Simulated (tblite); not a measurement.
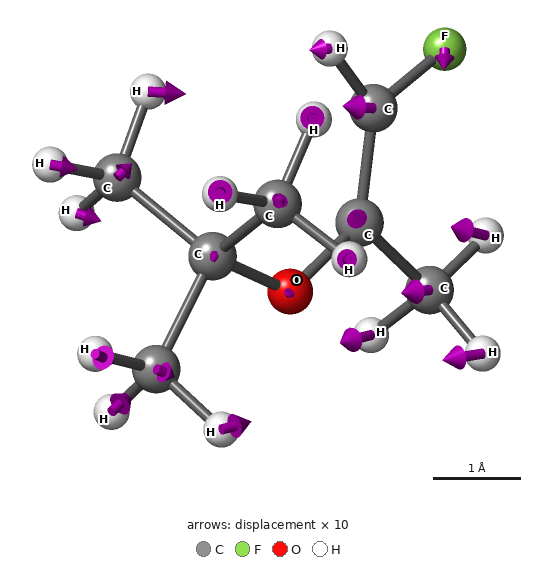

This is a relaxation of C₇H₁₃FO. The starting structure is drawn; purple arrows show the displacements, 10 times their true length. The two geometries are superimposed by the best rigid fit.

Style: ball-and-stick. Shown from a free direction.

Computed with GFN2-xTB geometry optimisation, gas phase in tblite 0.8.0. 

What happened in the run?

The energy falls by 1.86 kcal/mol in 23 geometry steps. The largest moves after the best rigid fit, 0.060 Å, are those of H atoms. By element the largest moves are H 0.060 Å, C 0.048 Å, F 0.026 Å, O 0.009 Å. Some distances before and after: C–F 1.340 → 1.361 Å, C–H 1.092 → 1.074 Å, C–C 1.514 → 1.503 Å, C–C 1.341 → 1.330 Å. Among the angles between lasting bonds that change: C–C–F 122.6° → 119.9°, C–C–O 112.4° → 110.1°, H–C–H 106.3° → 108.4°.

Run time: the GFN2-xTB geometry optimisation behind this (22 atoms in its input) needed 0.5 s of wall time on one thread of Intel Xeon at 2.5 GHz, with a peak memory of 0.18 GiB. The host was shared with other jobs, which can slow a run.
